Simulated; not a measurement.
InH3 (SMILES [H][In]([H])[H]): methods side by side

The species is InH3 (4 atoms), meant as a singlet with charge 0. SMILES: `[H][In]([H])[H]`. The shape comes from GFN2-xTB, which is rough for such elements, and wasn't checked as a minimum.

```xyz
4

In    0.0006   -0.0007   -0.0005
H     1.7189   -0.0278    0.0135
H    -0.8345    1.5014   -0.0178
H    -0.8851   -1.4729    0.0048
```

Quantity: the energy change with the In1–H2 bond stretched from 1.719 to 3.437 Å, in eV. The values are calculated.

```csv
level,kind,program,value (eV),less FCI/STO-3G,CPU time (all runs)
revPBE/STO-3G (restricted),GGA,unnamed code,5.30,+0.97,1.3 s
r2SCAN/STO-3G (restricted),meta-GGA,unnamed code,5.75,+1.42,2.7 s
PBE0/STO-3G (restricted),global hybrid,unnamed code,6.02,+1.69,1.3 s
CAM-B3LYP/STO-3G (restricted),range-separated hybrid,unnamed code,6.41,+2.08,1.4 s
wB97M-V/STO-3G (restricted),range-separated hybrid,unnamed code,6.44,+2.11,9.1 s
RPA@PBE/STO-3G (restricted),RPA,unnamed code,4.98,+0.65,1.7 s
MP2/STO-3G (restricted),perturbation theory,unnamed code,5.88,+1.55,0.56 s
BCCD(T)/STO-3G (restricted),coupled cluster or CI,unnamed code,4.35,+0.02,0.46 s
CCSDTQ/STO-3G (restricted),coupled cluster or CI,unnamed code,4.33,0.00,4.9 s
FCI/STO-3G,exact in the basis,unnamed code,4.33,0.00,1.1 s
```

FCI/STO-3G is exact within its basis and frozen core, so for wave-function methods in that basis the difference is their error; functionals converge differently with the basis, so for them it is only a difference. All-electron rows without a relativistic Hamiltonian named are non-relativistic. The first shape isn't each level's own minimum. The values span 4.33 to 6.44 eV. All rows use very small basis sets, so even the best lies far from the true value. In the correlated wave-function rows the outer d shell of In is correlated, in sets not made for it. Times are those of the runs behind each value, whatever else they computed, on shared processors: orders of magnitude only.

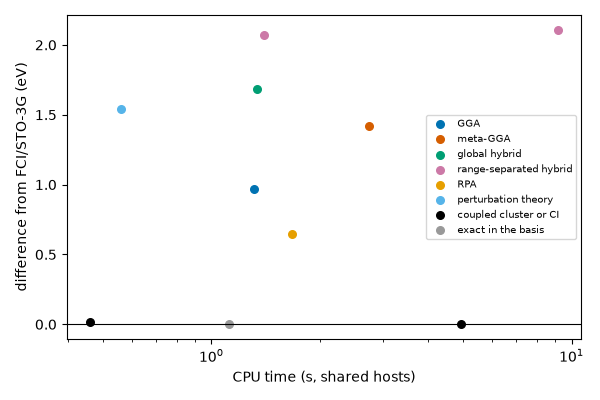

Difference from FCI/STO-3G against processor time, one point a level.

Hardware for the timed runs behind this: one thread of AMD EPYC 9R45 (Zen 5). The hosts were shared with other jobs. The program was a development build.
